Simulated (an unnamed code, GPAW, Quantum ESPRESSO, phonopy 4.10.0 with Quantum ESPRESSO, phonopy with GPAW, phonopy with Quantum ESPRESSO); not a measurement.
# Ca3W (Fm-3m): modes at Γ in several programs

Aim: the zone-centre modes of Ca3W (Fm-3m) from the forces on displaced atoms, in more than one program.

Method: DFT PBE, scalar-relativistic, plane waves, JTH PAW pseudopotentials (first level), in Quantum ESPRESSO 7.5.

The structure was built from a prototype and need not be the compound's stable phase.

**1. The starting structure**

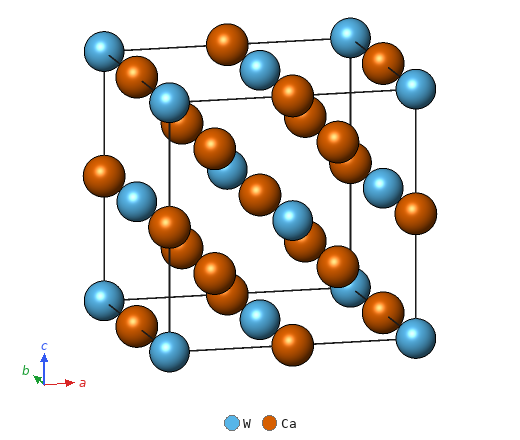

The starting structure, seen slightly off an axis (tungsten blue, calcium orange). This picture shows the conventional cell, with its axes. Some periodic images of atoms are drawn too.

**2. A probe with smearing**

A cheap run with smearing and empty bands tells whether the crystal has a gap, which sets the smearing width and the k meshes later on.

This step: DFT PBE, scalar-relativistic, plane waves, PAW (unnamed code).

input.yaml

```yaml
crystal:
  lattice:
    - [-4.08293522, 0.0, 4.08293522]
    - [0.0, 4.08293522, 4.08293522]
    - [-4.08293522, 4.08293522, 0.0]
  atoms:
    - { symbol: W, position: [0.0, 0.0, 0.0] }
    - { symbol: Ca, position: [0.5, 0.5, 0.5] }
    - { symbol: Ca, position: [0.75, 0.75, 0.75] }
    - { symbol: Ca, position: [0.25, 0.25, 0.25] }
kpoints:
  mp_grid: { grid: [4, 4, 4] }
hamiltonian:
  xc: pbe
scf:
  occupations: { method: gaussian, width: 0.1 }
output:
  forces: true
  stress: true
  eigenvalues: true
```

Command:

```sh
$ dft run input.yaml --threads 2 --pin off --max-ram 5120MiB --backend cpu --events-out ev --progress --plain --runs-dir out
```

Numbers of over 12 decimals in the logs are rounded to 6 here.

The log of the run:

```text
Engine: dft, aarch64-unknown-linux-gnu
Pseudopotentials: kind: paw
Pseudopotential: W, paw, valence charge 14, recommended cutoff 420 eV (normal), W.paw
Pseudopotential: Ca, paw, valence charge 10, recommended cutoff 420 eV (normal), Ca.paw
Functional definition: PBE
  parameter kappa = 0.804
  parameter beta = 0.066725
  exchange = pbe_x(kappa = kappa, mu = beta*pi^2/3)
  correlation = pbe_c(beta = beta)
Crystal: 4 atoms, lattice volume = 136.128 Å³
Basis set: ecut = 420 eV, 2685 PW (Γ), exchange–correlation on 80×80×80 points (8 copies of the dense FFT grid, shifted against one another)
Bands: 27, of which v1, the nominal top of the filled ones, is band 22 counted from 1 (21 counted from 0)
Symmetry: 48 space group operations
Space group: Fm-3m (ITA 225), of the structure as read, at distance tolerance 5.1e-5 Å
k-points: 8 of 64
Non-local potential: W, projectors of the file, l = 0: 3, l = 1: 2, l = 2: 2, l = 3: 1
[...]
Σ components = -15831.106816   (vs F -15831.106816, Δ=0.00e0)
--- Forces (eV/Å), atoms counted from 1 ---
  atom   1  W      0.00000000     0.00000000     0.00000000
  atom   2  Ca    -0.00000000    -0.00000000    -0.00000000
  atom   3  Ca    -0.00000000     0.00000000    -0.00000000
  atom   4  Ca     0.00000000     0.00000000     0.00000000
  max |Σ_I F_I| component: 2.78e-17 eV/Å
--- Stress (GPa, compression-positive) ---
       -4.892541       0.000000      -0.000000
        0.000000      -4.892541      -0.000000
       -0.000000      -0.000000      -4.892541
  P = ⅓ Tr σ = -4.8925 GPa (-48.925 kbar)
--- Band table (eV; the first three rows and the last of 8) ---
  k-point 0: bands = [... 18 lower, 6.1470, 6.4014, 6.4014, 6.4014, 7.5146, 7.5146, 7.5146, 8.9685, ... 1 higher]
  k-point 1: bands = [... 18 lower, 6.2562, 6.2562, 6.5305, 6.5305, 6.5798, 7.4513, 7.4513, 8.7613, ... 1 higher]
  k-point 2: bands = [... 18 lower, 6.3332, 6.3332, 6.4899, 6.8323, 6.8323, 7.2454, 7.2454, 8.1434, ... 1 higher]
  k-point 7: bands = [... 18 lower, 5.4191, 5.4191, 6.6998, 6.9085, 7.0396, 7.0396, 7.3710, 8.4979, ... 1 higher]
[key lines of the parts left out:]
SCF converged after 8 iterations
Free energy (F): -15831.106816 eV
Fermi energy:    6.832885 eV
```

Wall time 1.1 s (2 threads of Arm Neoverse V1, shared host); peak memory 0.36 GiB; 1.9 s of CPU time.

Worked out from the results:

* pressure: -4.893 GPa
* volume per atom: 34.03 Å³
* gap on the k-mesh: 0 eV

No gap opens on this mesh, so smearing is kept; the start stands at -4.9 GPa.

**3. Relaxing the cell, Quantum ESPRESSO PBE**

A level has its own equilibrium cell, which is sought here; levels that aren't relaxed below take the first one's cell. Plane waves with JTH PAW potentials: the basis doesn't move with the atoms and converges with the cutoff.

This step: DFT PBE, scalar-relativistic, plane waves, JTH PAW pseudopotentials (Quantum ESPRESSO 7.5).

relax.py

```python
import os
import numpy as np
from ase.io import read, write
from ase.calculators.espresso import Espresso, EspressoProfile
from ase.constraints import FixSymmetry
from ase.optimize import BFGS
from ase.filters import FrechetCellFilter

def calculator(label):
    return Espresso(profile=EspressoProfile(command='mpirun -n 2 pw.x -nk 2', pseudo_dir=os.path.abspath('pseudo')), directory=label,
                    pseudopotentials={'W': 'W.upf', 'Ca': 'Ca.upf'}, kpts=(8, 8, 8),
                    input_data=dict(ecutwfc=40.0, ecutrho=200.0, occupations='smearing', smearing='fd', degauss=0.00735, conv_thr=1e-10,
                                    mixing_beta=0.7, electron_maxstep=200, tprnfor=True, tstress=True))

atoms = read('POSCAR')
atoms.set_constraint(FixSymmetry(atoms, symprec=1e-3))
atoms.calc = calculator('relax')
opt = BFGS(FrechetCellFilter(atoms), trajectory='relax.traj')
if not opt.run(fmax=0.002, steps=80):
    raise RuntimeError('relaxation not converged')
print('cell', atoms.cell.cellpar().round(4), 'volume per atom', round(atoms.get_volume() / len(atoms), 4))
```

POSCAR

```
W  Ca
 1.0000000000000000
    -4.0829352200000004    0.0000000000000000    4.0829352200000004
     0.0000000000000000    4.0829352200000004    4.0829352200000004
    -4.0829352200000004    4.0829352200000004    0.0000000000000000
 W   Ca 
   1   3
Direct
 -0.0000000000000000  0.0000000000000000 -0.0000000000000000
  0.5000000000000000  0.5000000000000000  0.5000000000000000
  0.7500000000000000  0.7500000000000000  0.7500000000000000
  0.2500000000000000  0.2500000000000000  0.2500000000000000
```

Command:

```sh
$ python relax.py
```

The log of the run:

```text
[clock times left out]
Step          Energy          fmax
BFGS:    0   -15789.587411        1.057233
BFGS:    1   -15789.632601        1.003895
BFGS:    2   -15789.980433        0.187310
BFGS:    3   -15789.986649        0.030702
BFGS:    4   -15789.987648        0.000981
cell [ 5.4182  5.4182  5.4182 60.     60.     60.    ] volume per atom 28.1181
```

The steps of the relaxation:

| step | energy less that of the first step (eV) | volume (Å³) |
| --- | --- | --- |
| 1 | 0.0000 | 136.13 |
| 2 | -0.0452 | 134.59 |
| 3 | -0.3930 | 115.85 |
| 4 | -0.3992 | 111.93 |
| 5 | -0.4002 | 112.47 |

| conventional cell, symmetrised | before | after | change |
| --- | --- | --- | --- |
| a (Å) | 8.166 | 7.662 | -6.2 % |
| b (Å) | 8.166 | 7.662 | -6.2 % |
| c (Å) | 8.166 | 7.662 | -6.2 % |
| volume (Å³/atom) | 34.03 | 28.12 | -17.4 % |

Final coordinates:

```
W Ca
1.0
    -3.83123    0.00000    3.83123
     0.00000    3.83123    3.83123
    -3.83123    3.83123    0.00000
W Ca
1 3
Direct
  0.00000 0.00000 0.00000
  0.50000 0.50000 0.50000
  0.75000 0.75000 0.75000
  0.25000 0.25000 0.25000
```

Numbers from this step:

```
volume per atom : 28.12 Å³
```

The free energy falls by 100.1 meV an atom, and the optimiser's largest gradient, the cell's included, ends at 9.8e-4 eV/Å.

**4. Displaced cells, Quantum ESPRESSO PBE (own cell)**

At the zone centre all cells move alike, so single atoms of the unit cell are moved, by 0.02 Å along the few directions that symmetry leaves unlike.

forces.py

```python
import os
import numpy as np
from ase.io import read, write
from ase.calculators.espresso import Espresso, EspressoProfile
from glob import glob

def calculator(label):
    return Espresso(profile=EspressoProfile(command='mpirun -n 2 pw.x -nk 2', pseudo_dir=os.path.abspath('pseudo')), directory=label,
                    pseudopotentials={'W': 'W.upf', 'Ca': 'Ca.upf'}, kpts=(8, 8, 8),
                    input_data=dict(ecutwfc=40.0, ecutrho=200.0, occupations='smearing', smearing='fd', degauss=0.00735, conv_thr=1e-10,
                                    mixing_beta=0.7, electron_maxstep=200, tprnfor=True, tstress=False))

forces = []
for name in sorted(glob('POSCAR-*')):
    atoms = read(name, format='vasp')
    atoms.calc = calculator(name.replace('POSCAR', 'disp'))
    forces.append(atoms.get_forces())
    print(name, 'energy', round(atoms.get_potential_energy(), 6), 'eV  largest force', round(float(abs(forces[-1]).max()), 5), 'eV/A', flush=True)
np.save('forces.npy', np.array(forces))
```

POSCAR

```
W  Ca
 1.0000000000000000
    -3.8312318999999975    0.0000000000000000    3.8312318999999992
     0.0000000000000000    3.8312318999999992    3.8312318999999979
    -3.8312318999999975    3.8312319000000010    0.0000000000000000
 W   Ca 
   1   3
Direct
  0.0000000000000000  0.0000000000000000 -0.0000000000000000
  0.4999999999999999  0.5000000000000001  0.4999999999999999
  0.7500000000000001  0.7499999999999999  0.7500000000000000
  0.2499999999999999  0.2500000000000001  0.2499999999999999
```

displace.py

```python
import phonopy
from phonopy.interface.calculator import read_crystal_structure, write_supercells_with_displacements

cell, info = read_crystal_structure('POSCAR', interface_mode='vasp')
ph = phonopy.Phonopy(cell, supercell_matrix=[1, 1, 1], primitive_matrix='P')
ph.generate_displacements(distance=0.02)
write_supercells_with_displacements('vasp', ph.supercell, ph.supercells_with_displacements)
ph.save('phonopy_disp.yaml')
print(len(ph.supercells_with_displacements), 'displaced supercells of', len(ph.supercell), 'atoms')
```

Command:

```sh
$ python displace.py
$ python forces.py
```

The log of the run:

```text
POSCAR-001 energy -15789.987231 eV  largest force 0.02941 eV/A
POSCAR-002 energy -15789.987045 eV  largest force 0.04266 eV/A
POSCAR-003 energy -15789.986888 eV  largest force 0.05369 eV/A
```

The largest force components lie between 0.029 and 0.054 eV/Å.

**5. From forces to phonons, Quantum ESPRESSO PBE (own cell)**

Forces over shifts give the constants, symmetry fills in the rest, and the drift of the forces is removed so that the acoustic modes vanish at Γ.

phonons.py

```python
import numpy as np
import phonopy

ph = phonopy.load('phonopy_disp.yaml', produce_fc=False, is_nac=False)
f = np.load('forces.npy')
ph.forces = f - f.mean(axis=1, keepdims=True)
ph.produce_force_constants()
ph.symmetrize_force_constants()
ph.run_qpoints([[0, 0, 0]])
print('THz', np.round(ph.qpoints.frequencies[0], 3))
ph.set_irreps([0, 0, 0], degeneracy_tolerance=0.05)
ph.show_irreps()
```

Command:

```sh
$ python phonons.py
```

The log of the run:

```text
THz [-0.     0.     0.     2.246  2.246  2.246  5.177  5.177  5.177  5.969
  5.969  5.969]

-------------------------------
  Irreducible representations
-------------------------------
q-point: [0. 0. 0.]
Point group: m-3m
Point group at q-point: m-3m

Original rotation matrices:

     1         2         3         4         5         6
 --------  --------  --------  --------  --------  --------
  1  0  0  -1  0  0   1  1  1  -1 -1 -1   0  1  0   0 -1  0
  0  1  0   0 -1  0   0  0 -1   0  0  1   1  0  0  -1  0  0
  0  0  1   0  0 -1  -1  0  0   1  0  0  -1 -1 -1   1  1  1

     7         8         9        10        11        12
 --------  --------  --------  --------  --------  --------
  0  0 -1   0  0  1   0  0  1   0  0 -1  -1  0  0   1  0  0
  1  1  1  -1 -1 -1  -1 -1 -1   1  1  1   0 -1  0   0  1  0
  0 -1  0   0  1  0   1  0  0  -1  0  0   1  1  1  -1 -1 -1

    13        14        15        16        17        18
 --------  --------  --------  --------  --------  --------
 -1 -1 -1   1  1  1   0 -1  0   0  1  0   0  0  1   0  0 -1
  0  0  1   0  0 -1  -1  0  0   1  0  0   0  1  0   0 -1  0
  0  1  0   0 -1  0   0  0 -1   0  0  1  -1 -1 -1   1  1  1

    19        20        21        22        23        24
 --------  --------  --------  --------  --------  --------
 -1  0  0   1  0  0  -1 -1 -1   1  1  1   0 -1  0   0  1  0
  0  0 -1   0  0  1   1  0  0  -1  0  0   1  1  1  -1 -1 -1
  0 -1  0   0  1  0   0  0  1   0  0 -1  -1  0  0   1  0  0

    25        26        27        28        29        30
 --------  --------  --------  --------  --------  --------
  1  0  0  -1  0  0   1  1  1  -1 -1 -1   0  1  0   0 -1  0
 -1 -1 -1   1  1  1   0 -1  0   0  1  0   0  0  1   0  0 -1
  0  1  0   0 -1  0   0  0 -1   0  0  1   1  0  0  -1  0  0

    31        32        33        34        35        36
 --------  --------  --------  --------  --------  --------
  0  0 -1   0  0  1  -1 -1 -1   1  1  1   0 -1  0   0  1  0
[...]
37        38        39        40        41        42
 --------  --------  --------  --------  --------  --------
[...]
43        44        45        46        47        48
 --------  --------  --------  --------  --------  --------
[...]
Transformation matrix:

-0.500  0.000 -0.500
 0.000  0.500  0.500
 0.500  0.500  0.000

Rotation matrices after transformation matrix:

     E         i        C4        S4       C4^2       sgh
 --------  --------  --------  --------  --------  --------
[...]
C4        S4       C4^2       sgh       C2        sgd
 --------  --------  --------  --------  --------  --------
[...]
C4^2       sgh       C2        sgd       C3        S6
 --------  --------  --------  --------  --------  --------
[...]
C2        sgd       C3        S6        C4        S4
 --------  --------  --------  --------  --------  --------
[...]
C3        S6        C2        sgd       C3        S6
 --------  --------  --------  --------  --------  --------
[...]
C4        S4        C3        S6        C4        S4
 --------  --------  --------  --------  --------  --------
[...]
0  1  0   0 -1  0   0  0  1   0  0 -1   0  0  1   0  0 -1
  1  0  0  -1  0  0   1  0  0  -1  0  0   0 -1  0   0  1  0

    C3        S6        C2        sgd       C3        S6
 --------  --------  --------  --------  --------  --------
  0 -1  0   0  1  0  -1  0  0   1  0  0   0 -1  0   0  1  0
  0  0  1   0  0 -1   0  0  1   0  0 -1   0  0 -1   0  0  1
 -1  0  0   1  0  0   0  1  0   0 -1  0   1  0  0  -1  0  0

    C2        sgd       C3        S6        C4        S4
 --------  --------  --------  --------  --------  --------
 -1  0  0   1  0  0   0  1  0   0 -1  0   1  0  0  -1  0  0
  0  0 -1   0  0  1   0  0 -1   0  0  1   0  0 -1   0  0  1
  0 -1  0   0  1  0  -1  0  0   1  0  0   0  1  0   0 -1  0

Character table:

  1 (  -0.000): T1u
    ( 3,   0.0) ( 3, 180.0) ( 1,   0.0) ( 1, 180.0) ( 1, 180.0) ( 1,   0.0)
    ( 1,   0.0) ( 1, 180.0) ( 1, 180.0) ( 1,   0.0) ( 1, 180.0) ( 1,   0.0)
    ( 1, 180.0) ( 1,   0.0) ( 1, 180.0) ( 1,   0.0) ( 0,   0.0) ( 0,   0.0)
    ( 1, 180.0) ( 1,   0.0) ( 0,   0.0) ( 0,   0.0) ( 1,   0.0) ( 1, 180.0)
    ( 0,   0.0) ( 0,   0.0) ( 1, 180.0) ( 1,   0.0) ( 0,   0.0) ( 0,   0.0)
    ( 1,   0.0) ( 1, 180.0) ( 0,   0.0) ( 0,   0.0) ( 1,   0.0) ( 1, 180.0)
    ( 0,   0.0) ( 0,   0.0) ( 1, 180.0) ( 1,   0.0) ( 0,   0.0) ( 0,   0.0)
    ( 1, 180.0) ( 1,   0.0) ( 0,   0.0) ( 0,   0.0) ( 1,   0.0) ( 1, 180.0)

  4 (   2.246): T1u
    ( 3,   0.0) ( 3, 180.0) ( 1,   0.0) ( 1, 180.0) ( 1, 180.0) ( 1,   0.0)
    ( 1,   0.0) ( 1, 180.0) ( 1, 180.0) ( 1,   0.0) ( 1, 180.0) ( 1,   0.0)
    ( 1, 180.0) ( 1,   0.0) ( 1, 180.0) ( 1,   0.0) ( 0,   0.0) ( 0,   0.0)
    ( 1, 180.0) ( 1,   0.0) ( 0,   0.0) ( 0,   0.0) ( 1,   0.0) ( 1, 180.0)
    ( 0,   0.0) ( 0,   0.0) ( 1, 180.0) ( 1,   0.0) ( 0,   0.0) ( 0,   0.0)
    ( 1,   0.0) ( 1, 180.0) ( 0,   0.0) ( 0,   0.0) ( 1,   0.0) ( 1, 180.0)
    ( 0,   0.0) ( 0,   0.0) ( 1, 180.0) ( 1,   0.0) ( 0,   0.0) ( 0,   0.0)
    ( 1, 180.0) ( 1,   0.0) ( 0,   0.0) ( 0,   0.0) ( 1,   0.0) ( 1, 180.0)

  7 (   5.177): T2g
[...]
10 (   5.969): T1u
    ( 3,   0.0) ( 3, 180.0) ( 1,   0.0) ( 1, 180.0) ( 1, 180.0) ( 1,   0.0)
    ( 1,   0.0) ( 1, 180.0) ( 1, 180.0) ( 1,   0.0) ( 1, 180.0) ( 1,   0.0)
    ( 1, 180.0) ( 1,   0.0) ( 1, 180.0) ( 1,   0.0) ( 0,   0.0) ( 0,   0.0)
    ( 1, 180.0) ( 1,   0.0) ( 0,   0.0) ( 0,   0.0) ( 1,   0.0) ( 1, 180.0)
    ( 0,   0.0) ( 0,   0.0) ( 1, 180.0) ( 1,   0.0) ( 0,   0.0) ( 0,   0.0)
    ( 1,   0.0) ( 1, 180.0) ( 0,   0.0) ( 0,   0.0) ( 1,   0.0) ( 1, 180.0)
    ( 0,   0.0) ( 0,   0.0) ( 1, 180.0) ( 1,   0.0) ( 0,   0.0) ( 0,   0.0)
    ( 1, 180.0) ( 1,   0.0) ( 0,   0.0) ( 0,   0.0) ( 1,   0.0) ( 1, 180.0)
```

Worked out from the results:

| Item | Value |
| --- | --- |
| highest optical zone-centre mode (no LO-TO term) | 199.1 cm⁻¹ |
| lowest optical zone-centre mode | 74.93 cm⁻¹ |

No LO-TO term; unit eigenvectors of the mass-weighted matrix. Modes at Γ, with each element's share of the kinetic energy:

| mode | frequency (cm⁻¹) | symmetry | W % | Ca % |
| --- | --- | --- | --- | --- |
| 1 | 0.0 | T1u | 60 | 40 |
| 2 | 0.0 | T1u | 60 | 40 |
| 3 | 0.0 | T1u | 60 | 40 |
| 4 | 74.9 | T1u | 37 | 63 |
| 5 | 74.9 | T1u | 37 | 63 |
| 6 | 74.9 | T1u | 37 | 63 |
| 7 | 172.7 | T2g | 0 | 100 |
| 8 | 172.7 | T2g | 0 | 100 |
| 9 | 172.7 | T2g | 0 | 100 |
| 10 | 199.1 | T1u | 3 | 97 |
| 11 | 199.1 | T1u | 3 | 97 |
| 12 | 199.1 | T1u | 3 | 97 |

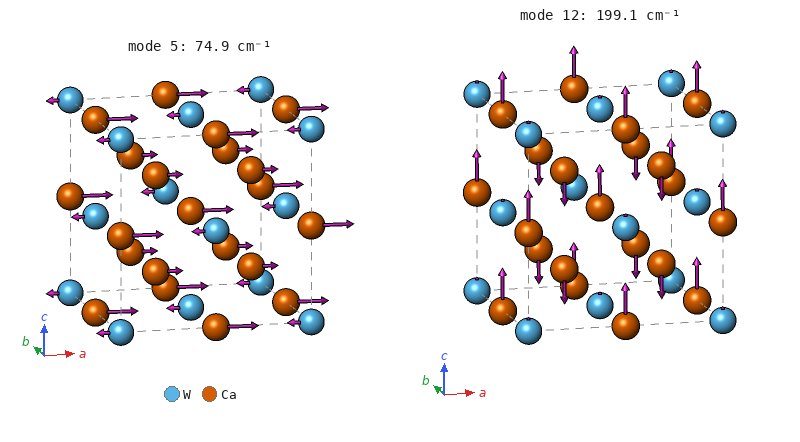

Displacement patterns of modes 5 and 12 at Γ; arrows are exaggerated. Some periodic images of atoms are drawn too.

The lowest optical mode at Γ lies at 75 cm⁻¹.

**6. The level's own cell, GPAW PBE**

A level has its own equilibrium cell, which is sought here; levels that aren't relaxed below take the first one's cell. Plane waves don't move with the atoms and converge with the cutoff; the PAW setups add fixed atomic parts.

This step: DFT PBE, scalar-relativistic, plane waves, GPAW PAW setups (GPAW 26.7.0).

relax.py

```python
import os
import numpy as np
from ase.io import read, write
from gpaw import GPAW, PW, FermiDirac
from ase.constraints import FixSymmetry
from ase.optimize import BFGS
from ase.filters import FrechetCellFilter

def calculator(label):
    return GPAW(mode=PW(600), xc='PBE', kpts={'size': (8, 8, 8), 'gamma': True}, occupations=FermiDirac(0.1),
                convergence={'forces': 1e-4, 'density': 1e-7}, maxiter=200, txt=label + '.txt')

atoms = read('POSCAR')
atoms.set_constraint(FixSymmetry(atoms, symprec=1e-3))
atoms.calc = calculator('relax')
opt = BFGS(FrechetCellFilter(atoms), trajectory='relax.traj')
if not opt.run(fmax=0.002, steps=80):
    raise RuntimeError('relaxation not converged')
print('cell', atoms.cell.cellpar().round(4), 'volume per atom', round(atoms.get_volume() / len(atoms), 4))
```

POSCAR is that of step 4.

Command:

```sh
$ mpirun -n 2 gpaw python relax.py
```

The log of the run:

```text
[clock times left out]
Step          Energy          fmax
BFGS:    0      -13.857657        0.073546
BFGS:    1      -13.857900        0.068368
BFGS:    2      -13.859634        0.000588
cell [ 5.4384  5.4384  5.4384 60.     60.     60.    ] volume per atom 28.4345
cell [ 5.4384  5.4384  5.4384 60.     60.     60.    ] volume per atom 28.4345
```

Step by step:

```csv
step,energy less that of the first step (eV),volume (Å³)
1,0.0000,112.47
2,-0.0002,112.56
3,-0.0020,113.74
```

| conventional cell, symmetrised | before | after | change |
| --- | --- | --- | --- |
| a (Å) | 7.662 | 7.691 | +0.4 % |
| b (Å) | 7.662 | 7.691 | +0.4 % |
| c (Å) | 7.662 | 7.691 | +0.4 % |
| volume (Å³/atom) | 28.12 | 28.43 | +1.1 % |

The relaxed structure:

```
W Ca
1.0
    -3.84555    0.00000    3.84555
     0.00000    3.84555    3.84555
    -3.84555    3.84555    0.00000
W Ca
1 3
Direct
  0.00000 0.00000 0.00000
  0.50000 0.50000 0.50000
  0.75000 0.75000 0.75000
  0.25000 0.25000 0.25000
```

Numbers from this step:

| Item | Value |
| --- | --- |
| volume per atom | 28.43 Å³ |

Its volume is 1.1 % above that of the first level.

**7. Forces on displaced atoms, GPAW PBE (own cell)**

forces.py

```python
import os
import numpy as np
from ase.io import read, write
from gpaw import GPAW, PW, FermiDirac
from glob import glob
from ase.parallel import parprint, world

def calculator(label):
    return GPAW(mode=PW(600), xc='PBE', kpts={'size': (8, 8, 8), 'gamma': True}, occupations=FermiDirac(0.1),
                convergence={'forces': 1e-4, 'density': 1e-7}, maxiter=200, txt=label + '.txt')

forces = []
for name in sorted(glob('POSCAR-*')):
    atoms = read(name, format='vasp')
    atoms.calc = calculator(name.replace('POSCAR', 'disp'))
    forces.append(atoms.get_forces())
    parprint(name, 'energy', round(atoms.get_potential_energy(), 6), 'eV  largest force', round(float(abs(forces[-1]).max()), 5), 'eV/A', flush=True)
if world.rank == 0:
    np.save('forces.npy', np.array(forces))
```

POSCAR

```
W  Ca
 1.0000000000000000
    -3.8455514000000011    0.0000000000000000    3.8455514000000015
     0.0000000000000000    3.8455514000000015    3.8455514000000011
    -3.8455514000000011    3.8455514000000011    0.0000000000000000
 W   Ca 
   1   3
Direct
  0.0000000000000000  0.0000000000000000 -0.0000000000000000
  0.5000000000000000  0.5000000000000000  0.5000000000000000
  0.7499999999999999  0.7500000000000001  0.7499999999999999
  0.2500000000000000  0.2500000000000000  0.2500000000000000
```

displace.py is that of step 4.

Command:

```sh
$ python displace.py
$ mpirun -n 2 gpaw python forces.py
```

The log of the run:

```text
POSCAR-001 energy -13.736678 eV  largest force 0.02873 eV/A
POSCAR-002 energy -13.736482 eV  largest force 0.04236 eV/A
POSCAR-003 energy -13.736359 eV  largest force 0.05331 eV/A
```

The largest force components lie between 0.029 and 0.053 eV/Å.

(Continued in part 2 of 2.)

[Host names and launcher messages were left out of these logs when they were recorded.]

[Logs are printed without paths, hosts, clocks, repeated set-up lines and the standing remarks that a program may print on its own settings, such as how far it seeks lower states.]

[Hosts, paths, dates, database ids (printed as entryN), source tags and the programs' standing remarks are cut or masked in the printed files.]
